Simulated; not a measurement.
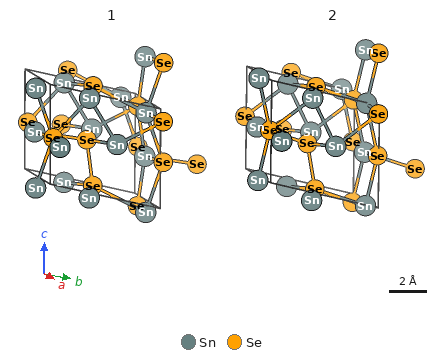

Two geometries of an amorphous cell of composition SnSe (coarse preliminary run), drawn at one scale. One is the start of a relaxation, the other its converged end. A ball-and-stick model of the cell of the calculation, seen slightly off an axis.

Level of theory: DFT PBE+D3(BJ), scalar-relativistic, plane waves, PAW. Settings: plane-wave cutoff 420 eV; k-point mesh 3 × 3 × 3; occupations gaussian; smearing width 0.1 eV; no spin polarisation; cell and atoms relaxed; force threshold 0.04 eV/Å; at most 25 steps.

Q: Which of the two is the end point?

A: Structure 2 is the relaxed one. Case: atoms packed at random at 1.25 times the crystal's volume, relaxed further on a centred mesh. A Sn atom moves most relative to the cell: 0.36 Å roughly along [0 1 3]. Largest moves by element: Sn 0.36 Å, Se 0.35 Å. Cell: a 5.782 → 5.870 Å (+1.5 %), b 7.143 → 7.083 Å (−0.8 %), c 5.485 → 5.646 Å (+2.9 %), α 105.3° → 105.9°, β 89.2° → 87.5°, γ 105.5° → 107.2°. Volume +2.5 %. Some distances before and after: Se–Sn 3.238 → 2.936 Å, Se–Sn 3.182 → 3.353 Å, Se–Sn 2.804 → 2.974 Å, Se–Sn 2.825 → 2.945 Å. Among the angles between lasting bonds that change: Sn–Se–Sn 155.8° → 140.3°, Sn–Se–Sn 125.2° → 140.5°, Sn–Sn–Se 93.2° → 78.3°. After 7 accepted moves (8 points after the start) the energy has fallen by 28.3 meV per atom. The largest force component goes from 0.5 to 0.024 eV/Å. Pressure: 1.18 GPa at the start and 0.06 GPa at the end. At 1 point the geometry stayed and the basis and grid were re-selected for the new cell (energy shift of 0.1 meV per atom at most each time).

Limits of the set-up: the periodic images lie only 5.5 Å apart, so the values are limited by the cell's size.

Cost: the PBE+D3(BJ) cell relaxation behind this (8 atoms in its input) took 3.3 min (wall time) on 2 threads of Intel Xeon at 2.5 GHz (Skylake/Cascade Lake), with a peak memory of 0.6 GiB. Launch command: `dft run input.yaml --threads 2 --pin off --max-ram 5120MiB --backend cpu --events-out ev --progress --plain --runs-dir out`. The host was shared with other jobs. The program was a development build.
